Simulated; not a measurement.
# AgBr/CaSe: band offsets and transmission through a thin layer, part 2 of 6

Is the second crystal in AgBr/CaSe a barrier for electrons, for holes, or both? The lead is AgBr rock salt(001) and the layer set into it CaSe rock salt(001), on a common net of side 4.214 Å (+2.1 % and +0.0 % against typed lattice constants near PBE's). Layer spacings come from each crystal relaxed along the normal on that net, and the joins take the mean spacing. The first steps treat the bulk crystals alone. PBEsol has lattice constants of its own, so the true strain differs.

PBEsol DFT, plane waves, PAW files (the session's first sound run).

So far. Step 3 (Band edges, strain -0.0001, crystal CaSe rock salt(001)): The searched edges give 1.93 eV, as on the mesh.

## (4) Relaxing along the normal, strain 0.0205, crystal AgBr rock salt(001)

System of this step: AgBr. The structure is tetragonal, space group I4/mmm (No. 139). Conventional cell: a = 4.214 Å, b = 4.214 Å, c = 5.756 Å, α = 90.00°, β = 90.00°, γ = 90.00°. Br has 6 Ag at 2.88 to 2.98 Å nearest. Nearest to Ag lie 6 Br at 2.88 to 2.98 Å. Farther neighbours and most contacts between anions are not listed.

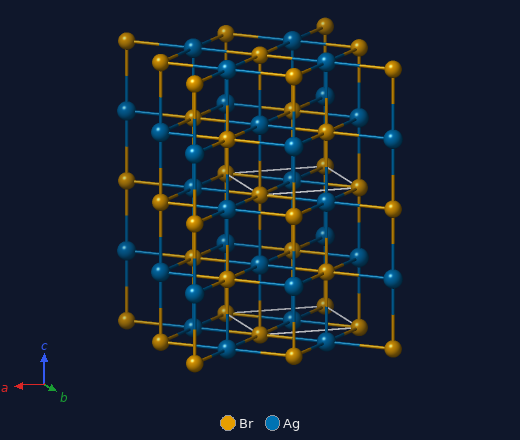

The cell of this step (bromine orange, silver blue). 2×2×2 cells are drawn. Some periodic images of atoms are drawn too.

The crystal is held to the common net and relaxed along the normal.

Contents of input.yaml:

```yaml
crystal:
  lattice:
    - [4.214, 0.0, 0.0]
    - [0.0, 4.214, 0.0]
    - [0.0, 0.0, 5.7563528337]
  atoms:
    - { symbol: Br, position: [0.0, 0.0, 0.0] }
    - { symbol: Ag, position: [0.5, 0.5, 0.0] }
    - { symbol: Br, position: [0.5, 0.5, 0.5] }
    - { symbol: Ag, position: [0.0, 0.0, 0.5] }
kpoints:
  mp_grid: { grid: [6, 6, 4] }
scf:
  occupations: { method: fixed }
  max_iter: 120
hamiltonian:
  xc: pbesol
output: {}
relax:
  f_tol: 0.01
  max_steps: 40
  cell: { fix: [a, b, angles] }
```

On the command line:

```sh
$ dft run input.yaml --threads 8 --pin off --max-ram 20480MiB --backend cpu --events-out ev --progress --plain --runs-dir out
```

Numbers of over 12 decimals in the logs are rounded to 6 here.

Output:

```text
[...]
Crystal: 4 atoms, lattice volume = 102.220 Å³
Basis set: ecut = 420 eV, 1975 PW (Γ), exchange–correlation on 60×60×80 points (8 copies of the dense FFT grid, shifted against one another)
Bands: 32, of which v1, the nominal top of the filled ones, is band 26 counted from 1 (25 counted from 0)
Symmetry: 32 space group operations
[...]
k-points: 30 of 144
[...]
SCF iter   1: F=—  HF=-20518.341165 eV  |F-HF|=—  |Δ(HF+E_count)|=         —  Δρ=5.15e-3  dr2=2.83e-2  ethr=1.77e-3  ⟨swp⟩=5.1  Hψ=3176  notcnv=0  defer=117
[...]
SCF iter   6: F=-20518.334116 eV  HF=-20518.334116 eV  |F-HF|=7.41e-8  |Δ(HF+E_count)|=   2.55e-6  Δρ=8.95e-6  dr2=7.35e-8  ethr=1.92e-10  ⟨swp⟩=3.5  Hψ=4061  notcnv=0
SCF 1 converged in 6 iterations: F = -20518.334116 eV  dr2 = 7.35e-8
[...]
relax step   1: F+E_penalty+E_count = -20518.33411567 eV  Δ(F+E_penalty+E_count) = +0.000e0 eV  max|allowed force component| = 2.298e-29 eV/Å  Δτ_max = 0.0000 Å  P = -4.253 GPa  Ω = 102.220 Å³  fix = [a, b, alpha, beta, gamma]  reactions: a -4.318, b -4.318 GPa  (6 SCF iters, dr2 threshold 1.00e-7 eV, accepted)
Crystal: 4 atoms, lattice volume = 98.514 Å³
Basis set: ecut = 420 eV, 1895 PW (Γ), exchange–correlation on 60×60×80 points (8 copies of the dense FFT grid, shifted against one another)
[...]
SCF iter   5: F=-20518.407502 eV  HF=-20518.407502 eV  |F-HF|=1.33e-7  |Δ(HF+E_count)|=   5.10e-7  Δρ=1.55e-5  dr2=3.05e-7  ethr=7.69e-10  ⟨swp⟩=3.8  Hψ=3832  notcnv=0
SCF 2 converged in 5 iterations: F = -20518.407502 eV  dr2 = 3.05e-7
relax step   2: F+E_penalty+E_count = -20518.40750242 eV  Δ(F+E_penalty+E_count) = -7.339e-2 eV  max|allowed force component| = 3.399e-29 eV/Å  Δτ_max = 0.0000 Å  P = -2.778 GPa  Ω = 98.514 Å³  energy of the carried Pulay correction = +6.208e-4 eV  fix = [a, b, alpha, beta, gamma]  reactions: a -3.199, b -3.199 GPa  (5 SCF iters, dr2 threshold 4.00e-7 eV, accepted)
Crystal: 4 atoms, lattice volume = 95.233 Å³
Basis set: ecut = 420 eV, 1837 PW (Γ), exchange–correlation on 60×60×80 points (8 copies of the dense FFT grid, shifted against one another)
[...]
SCF iter   5: F=-20518.416039 eV  HF=-20518.416039 eV  |F-HF|=8.35e-8  |Δ(HF+E_count)|=   1.13e-6  Δρ=9.58e-6  dr2=9.07e-8  ethr=7.69e-10  ⟨swp⟩=4.9  Hψ=3493  notcnv=0
SCF 3 converged in 5 iterations: F = -20518.416039 eV  dr2 = 9.07e-8
relax step   3: F+E_penalty+E_count = -20518.41603901 eV  Δ(F+E_penalty+E_count) = -8.537e-3 eV  max|allowed force component| = 7.494e-30 eV/Å  Δτ_max = 0.0000 Å  P = -0.825 GPa  Ω = 95.233 Å³  energy of the carried Pulay correction = +1.190e-3 eV  fix = [a, b, alpha, beta, gamma]  reactions: a -1.953, b -1.953 GPa  (5 SCF iters, dr2 threshold 4.00e-7 eV, accepted)
[...]
relax step   4: F+E_penalty+E_count = -20518.42090415 eV  Δ(F+E_penalty+E_count) = -4.865e-3 eV  max|allowed force component| = 1.124e-29 eV/Å  Δτ_max = 0.0000 Å  P = -1.744 GPa  Ω = 96.628 Å³  energy of the carried Pulay correction = +9.455e-4 eV  fix = [a, b, alpha, beta, gamma]  reactions: a -2.515, b -2.515 GPa  (4 SCF iters, dr2 threshold 4.00e-7 eV, accepted)
[...]
relax step   5: F+E_penalty+E_count = -20518.42105574 eV  Δ(F+E_penalty+E_count) = -1.516e-4 eV  max|allowed force component| = 1.394e-29 eV/Å  Δτ_max = 0.0000 Å  P = -1.632 GPa  Ω = 96.445 Å³  energy of the carried Pulay correction = +9.774e-4 eV  fix = [a, b, alpha, beta, gamma]  reactions: a -2.444, b -2.444 GPa  (3 SCF iters, dr2 threshold 1.03e-7 eV, accepted)
[...]
SCF iter   5: F=-20518.419936 eV  HF=-20518.419936 eV  |F-HF|=2.91e-11  |Δ(HF+E_count)|=  6.33e-10  Δρ=1.86e-7  dr2=3.36e-11  ethr=1.00e-12  ⟨swp⟩=3.6  Hψ=4204  notcnv=0
SCF 6 converged in 5 iterations: F = -20518.419936 eV  dr2 = 3.36e-11
relax step   6: F+E_penalty+E_count = -20518.41993600 eV  Δ(F+E_penalty+E_count) = +1.120e-3 eV  max|allowed force component| = 3.656e-29 eV/Å  Δτ_max = 0.0000 Å  P = -1.628 GPa  Ω = 96.445 Å³  fix = [a, b, alpha, beta, gamma]  reactions: a -2.441, b -2.441 GPa  stress off target by 2.56e-3 GPa on what of the cell is left free  SCF on the basis re-selected at this cell (its energy is not comparable with the rows above)  (5 SCF iters)
[...]
SCF converged after 5 iterations
Free energy (F): -20518.419936 eV
[...]
Internal energy: -20518.419936 eV  (E = F + TS)
E sigma→0 (E₀):  -20518.419936 eV
Fermi energy:    8.005352 eV
[...]
--- Stress (GPa, compression-positive) ---
       -2.440626       0.000000       0.000000
        0.000000      -2.440626       0.000000
        0.000000       0.000000      -0.002560
  P = ⅓ Tr σ = -1.6279 GPa (-16.279 kbar)
--- Relaxed structure (5 steps of the walk, 5 accepted, 1 SCFs on fresh bases) ---
[...]
cell:  # Å, volume = 96.4446 Å³
    - [4.214, 0, 0.0]
    - [0, 4.214, 0.0]
    - [0.0, 0.0, 5.431115]
  atoms:
    - { symbol: Br, position: [0, 0, 0.0] }
    - { symbol: Ag, position: [0.5, 0.5, 0.0] }
    - { symbol: Br, position: [0.5, 0.5, 0.500000] }
    - { symbol: Ag, position: [0, 0, 0.500000] }
```

It took 3.3 s on 8 threads of Arm Neoverse V2, shared host; peak memory 0.48 GiB; 21 s of CPU time.

Step by step:

| step | energy less that of the first step (eV) | largest force component (eV/Å) | pressure (GPa) | volume (Å³) |
| --- | --- | --- | --- | --- |
| 1 | 0.0000 | 0.0000 | -4.25 | 102.22 |
| 2 | -0.0734 | 0.0000 | -2.78 | 98.51 |
| 3 | -0.0819 | 0.0000 | -0.83 | 95.23 |
| 4 | -0.0868 | 0.0000 | -1.74 | 96.63 |
| 5 | -0.0869 | 0.0000 | -1.63 | 96.44 |
| 6* | -0.0858 | 0.0000 | -1.63 | 96.44 |

Relaxation steps marked * repeat the geometry before them on a plane-wave basis chosen anew for their cell, so energy and pressure can jump there.

Forces are held to the 32 operations that the run works with; a distortion that breaks them can't arise in this run.

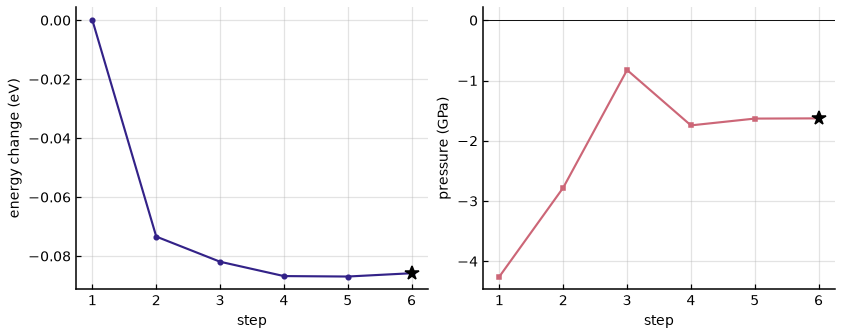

Energy and pressure along the relaxation. Stars mark steps on a basis chosen anew.

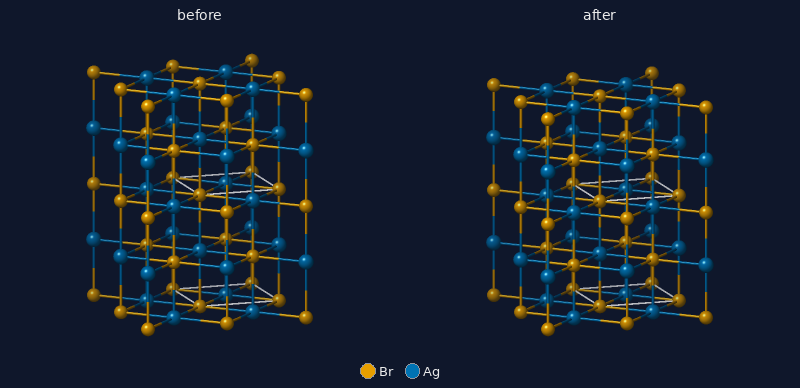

The structure before and after the relaxation, drawn at the same scale.

```csv
"conventional cell, symmetrised",before,after,change
a (Å),4.214,4.214,+0.0 %
b (Å),4.214,4.214,+0.0 %
c (Å),5.756,5.431,-5.7 %
volume (Å³/atom),25.56,24.11,-5.7 %
```

Final coordinates:

```xyz
4
Lattice="4.2140 0.0000 0.0000 0.0000 4.2140 0.0000 0.0000 0.0000 5.4311" Properties=species:S:1:pos:R:3 pbc="T T T"
Br    0.0000    0.0000    0.0000
Ag    2.1070    2.1070    0.0000
Br    2.1070    2.1070    2.7156
Ag    0.0000    0.0000    2.7156
```

Numbers from this step:

| Property | Result |
| --- | --- |
| free energy | -20518.4199 eV |
| Fermi energy | 8.005 eV |
| pressure | -1.628 GPa |

## (5) Band edges, strain 0.0205, crystal AgBr rock salt(001)

The band edges of the next crystal.

input.yaml, as its differences from that of step 4:

```diff
@@ -4,3 +4,3 @@
     - [0.0, 4.214, 0.0]
-    - [0.0, 0.0, 5.7563528337]
+    - [0.0, 0.0, 5.4311148349]
   atoms:
@@ -12,2 +12,3 @@
   mp_grid: { grid: [6, 6, 4] }
+  band_path: { path: [VBM, CBM], npoints: 24 }
 scf:
@@ -17,6 +18,7 @@
   xc: pbesol
-output: {}
-relax:
-  f_tol: 0.01
-  max_steps: 40
-  cell: { fix: [a, b, angles] }
+output:
+  eigenvalues: true
+checkpoint:
+  write: AgBr.run
+  compress: false
+  write_wavefunctions: false
```

Output:

```text
[...]
Crystal: 4 atoms, lattice volume = 96.445 Å³
Basis set: ecut = 420 eV, 1855 PW (Γ)
Bands: 32, of which v1, the nominal top of the filled ones, is band 26 counted from 1 (25 counted from 0)
Symmetry: 32 space group operations
[...]
k-points: 30 of 144
[...]
SCF iter   1: F=—  HF=-20518.426734 eV  |F-HF|=—  |Δ(HF+E_count)|=         —  Δρ=5.48e-3  dr2=2.95e-2  ethr=1.77e-3  ⟨swp⟩=5.2  Hψ=3172  notcnv=0  defer=115
[...]
SCF iter   6: F=-20518.419955 eV  HF=-20518.419955 eV  |F-HF|=7.41e-8  |Δ(HF+E_count)|=   1.83e-6  Δρ=8.23e-6  dr2=5.75e-8  ethr=1.92e-10  ⟨swp⟩=8.1  Hψ=4193  notcnv=0
SCF 1 converged in 6 iterations: F = -20518.419955 eV  dr2 = 5.75e-8
[...]
SCF converged after 6 iterations
Free energy (F): -20518.419955 eV
[...]
Internal energy: -20518.419955 eV  (E = F + TS)
E sigma→0 (E₀):  -20518.419955 eV
Fermi energy:    8.005355 eV
[...]
--- Band table (eV; the first three rows and the last of 30) ---
  k-point 0: bands = [... 22 lower, 5.4845, 5.5886, 5.9779, 5.9779, 8.3285, 9.2514, 14.3599, 17.1127, ... 2 higher]
  k-point 1: bands = [... 22 lower, 5.9658, 5.9796, 6.1465, 6.1465, 9.8246, 10.0940, 14.5697, 16.1755, ... 2 higher]
  k-point 2: bands = [... 22 lower, 6.1521, 6.1521, 6.1528, 6.1528, 11.6542, 11.6542, 14.7948, 14.7948, ... 2 higher]
  k-point 29: bands = [... 22 lower, 5.7524, 5.7524, 6.3390, 6.3390, 12.2724, 12.2724, 15.0067, 15.0067, ... 2 higher]
```

It took 2.6 s on 8 threads; peak memory 0.45 GiB; 17 s of CPU time.

Numbers from this step:

- free energy: -20518.4200 eV
- gap on the k-mesh: 0.3232 eV
- gap on path: 0.3232 eV, by band count; negative where bands overlap
- edge places on path: 0, 0.9436 1/A along the path

Electronic bands along the path, in eV, zero at the Fermi level (highest filled level under fixed occupations); v1 is the highest filled band, c1 the lowest empty one:

| point | v4 | v3 | v2 | v1 | c1 | c2 | c3 | c4 |
| --- | --- | --- | --- | --- | --- | --- | --- | --- |
| VBM | -0.50 | -0.50 | 0.00 | 0.00 | 3.34 | 3.34 | 6.01 | 6.01 |
| CBM | -2.52 | -2.42 | -2.03 | -2.03 | 0.32 | 1.25 | 6.35 | 9.11 |

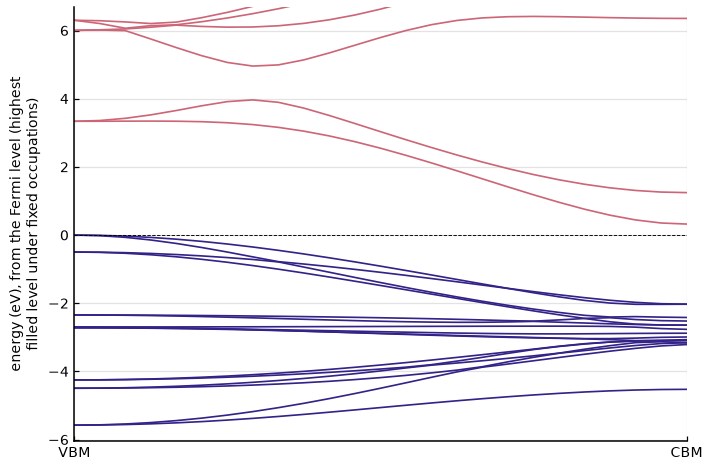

Electronic bands along the path; lines of filled and empty bands in two colours.

The searched edges give 0.323 eV, as on the mesh.

(Part 2 of 6 ends here.)

[Logs are printed without paths, hosts, clocks, repeated set-up lines and the standing remarks that a program may print on its own settings, such as how far it seeks lower states.]

[Hosts, paths, dates, database ids (printed as entryN), source tags and the programs' standing remarks are cut or masked in the printed files.]
